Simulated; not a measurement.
# CHFOSe: rigid scan of one bond angle, by script

A script is to give a rigid scan of one bond angle; the system is CHFOSe.

Computed with an electronic-structure code through its Python package. Level of theory: PBE/def2-SVP.

## Step 1: The structure

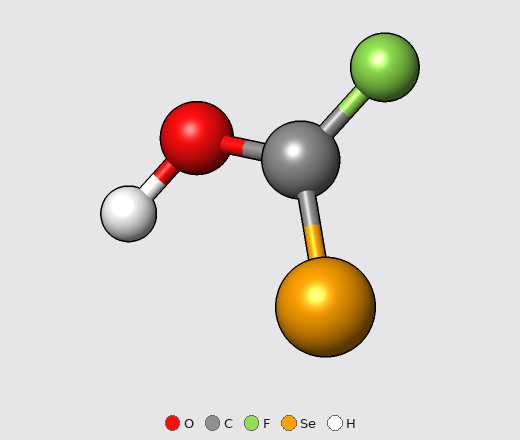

The structure that the script starts from, seen from a chosen angle (oxygen red, carbon grey, fluorine green, selenium orange, hydrogen white).

No structure file is read: the coordinates are typed or built in the script.

## Step 2: The code

run_bend.py reads:

```python
"""Energy of CHFOSe against one bond angle."""

import dft as az
from ase import Atoms

config = {
    "basis": "def2-SVP",
    "functional": "PBE",
    "fmax": 0.02,
}


def main() -> None:
    atoms = Atoms(["O", "C", "F", "Se", "H"], positions=[
        (0.2642, 0.9854, 0.1149),
        (0.2197, -0.3605, 0.1184),
        (1.236, -1.0211, 0.6528),
        (-1.1066, -1.1975, -0.6041),
        (-0.5634, 1.52, -0.3235),
    ])

    # start the scan from a relaxed geometry
    first = (
        az.Crystal.molecule_from_ase(atoms).calculation()
        .basis(gaussian=config["basis"])
        .functional(config["functional"])
        .relax(force_tolerance=config["fmax"], max_steps=80)
    )
    atoms.positions = first.run().report["positions_ang"]

    rows = []
    for angle in [90, 100, 110, 120, 135, 150, 165, 179]:
        bent = atoms.copy()
        bent.set_angle(1, 0, 4, angle, indices=[4])
        model = (
            az.Crystal.molecule_from_ase(bent).calculation()
            .basis(gaussian=config["basis"])
            .functional(config["functional"])
        )
        rows.append((angle, model.run().report["free_energy_ev"]))
    floor = min(e for _, e in rows)
    for angle, e in rows:
        print(f"angle C1-O0-H4 = {angle:3d} deg   {1000 * (e - floor):9.1f} meV")


if __name__ == "__main__":
    main()
```

## Step 3: The input behind the calls

The package turns the script's settings into the engine's input (first run):

```yaml
crystal:
  periodic: [false, false, false]
  atoms:
    - { symbol: O, position_ang: [0.2642, 0.9854, 0.1149] }
    - { symbol: C, position_ang: [0.2197, -0.3605, 0.1184] }
    - { symbol: F, position_ang: [1.236, -1.0211, 0.6528] }
    - { symbol: Se, position_ang: [-1.1066, -1.1975, -0.6041] }
    - { symbol: H, position_ang: [-0.5634, 1.52, -0.3235] }
basis:
  gaussian:
    orbitals: def2-SVP
hamiltonian:
  xc: pbe
relax:
  f_tol: 0.02
  max_steps: 80
```

## Step 4: The run

On the command line:

```
> python run_bend.py
```

The program printed:

```text
angle C1-O0-H4 =  90 deg       185.2 meV
angle C1-O0-H4 = 100 deg        14.2 meV
angle C1-O0-H4 = 110 deg         0.0 meV
angle C1-O0-H4 = 120 deg       107.7 meV
angle C1-O0-H4 = 135 deg       422.2 meV
angle C1-O0-H4 = 150 deg       807.7 meV
angle C1-O0-H4 = 165 deg      1126.8 meV
angle C1-O0-H4 = 179 deg      1260.5 meV
```

Run time: 32 s. Hardware: 1 thread of Arm Neoverse V1, shared host; peak memory 0.21 GiB.

## Step 5: The relaxation of run 0, step by step

Step by step:

```
step  energy from step 1 (eV)  largest force component (eV/Å)
   1                   0.0000                          2.6695
   2                  -0.4832                          1.1414
   3                  -0.4035                          1.8651
   4                  -0.6130                          0.1838
   5                  -0.6133                          0.0930
   6                  -0.6135                          0.0454
   7                  -0.6135                          0.0363
   8                  -0.6135                          0.0015
```

Step 1 is the start. Step 3 was tried and not accepted.

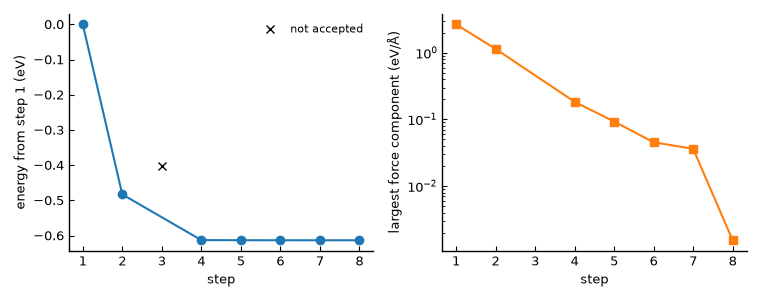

Energy and largest force along the relaxation.

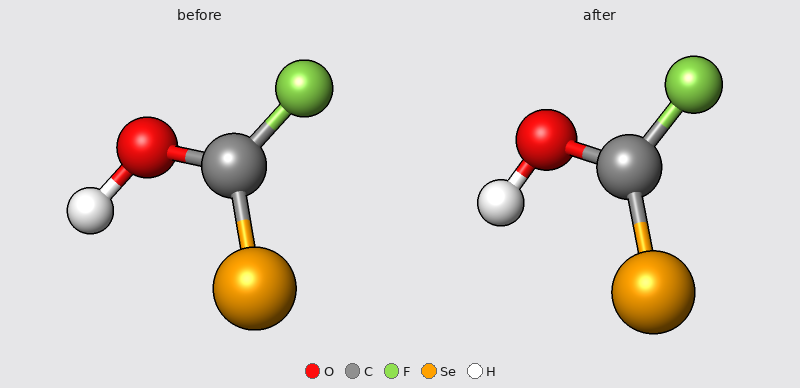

The structure before (left) and after (right) the relaxation, drawn at the same scale.

Before: Bond lengths: O1–C2 1.347 Å, C2–F3 1.325 Å, C2–Se4 1.727 Å, O1–H5 1.078 Å. Angles: O1–C2–F3 118.3°, O1–C2–Se4 120.6°, F3–C2–Se4 121.1°, C2–O1–H5 118.1°.

After: Bond lengths: O1–C2 1.328 Å, C2–F3 1.323 Å, C2–Se4 1.785 Å, O1–H5 0.982 Å. Angles: O1–C2–F3 108.5°, O1–C2–Se4 127.3°, F3–C2–Se4 124.2°, C2–O1–H5 105.9°.

Run 0 is this relaxation; the runs after it count from 1.

## Step 6: Run by run

One row for each of the 8 runs:

```tsv
run	energy from run 3 (eV)	SCF cycles	CPU time (s)
1	0.1852	16	1.4
2	0.0142	17	1.4
3	0.0000	16	1.4
4	0.1077	16	1.4
5	0.4222	16	1.4
6	0.8077	16	1.3
7	1.1268	16	1.3
8	1.2605	16	1.4
```

## Step 7: Summary of results

```
                   quantity                    value
              runs compared                        8
angle C1-O0-H4 (as printed)  179 deg      1260.5 meV
```

All 8 runs converged, in 16 to 17 cycles. Run 0: After 6 moves the largest shift is 0.172 Å, of atom 5 (H). The scan is rigid, and the energies are electronic, in a modest basis. The zero is the lowest point of the grid, which needn't be the minimum.
